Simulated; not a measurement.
# States layer by layer in Te/Y(0001)

The density of states of Te/Y(0001), projected onto the atoms of each layer (PBE, 5 × 5 k-points in the plane). Symbols along the top name the layers, the dashed line is the Fermi level. The brightest or darkest 1 % of values share one colour.

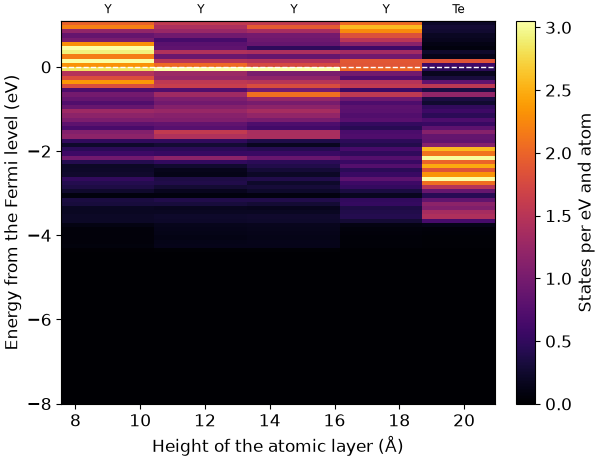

The filled Te states in this window gather around −2.3 eV: 63 % of them lie within 0.75 eV of it. Within 1 eV of the Fermi level the Y layer at 9.0 Å has the most states, 1.80 per eV and atom, and the Te layer at 19.8 Å the fewest, 0.50. There is one Te atom to 23.1 Å² of surface. Te sits on the upper face alone, in hcp hollows; whether it would rather sit elsewhere isn't told here. The lower face is bare. Only some of the empty bands were computed, so the map stops below the last of them and may lack states near its top. Spin–orbit coupling is left out.

Measured cost: 5.6 min on 4 threads of Arm Neoverse V1, shared host (relaxation of atoms and DOS, PBE, Y8Te, 18 atoms, k-mesh 5×5×1, cutoff 420 eV).
